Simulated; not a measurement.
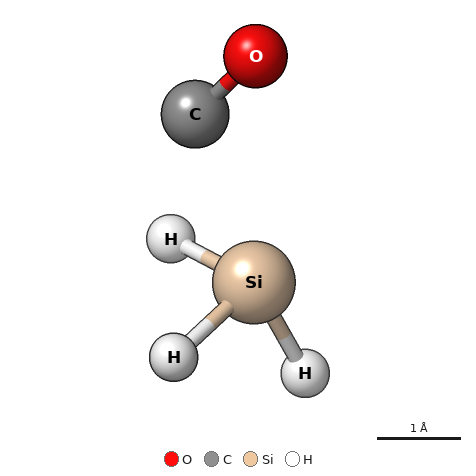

Rendered structure (ball-and-stick style). Every bond is drawn as one stick, whatever its order.

Charge −1, singlet. The computed structure is the end point of a PBE0-D4/def2-TZVPD optimisation. No frequency run is at hand to confirm it as a minimum.

Count the atoms of each element.

CH₃OSi⁻, 6 atoms: 1 carbon, 3 hydrogen, 1 oxygen and 1 silicon. Judged by distances it falls into 2 fragments: CO, SiH3.

How many bonds of each kind are drawn?

3 Si–H, 1 C–O. Sticks follow a distance rule.

Time and hardware: the PBE0-D4/def2-TZVPD run behind this (6 atoms in its input) took 36 s on 2 threads of Intel Xeon Platinum 8259CL. The host was shared, so the time is rough. The program was a development build.
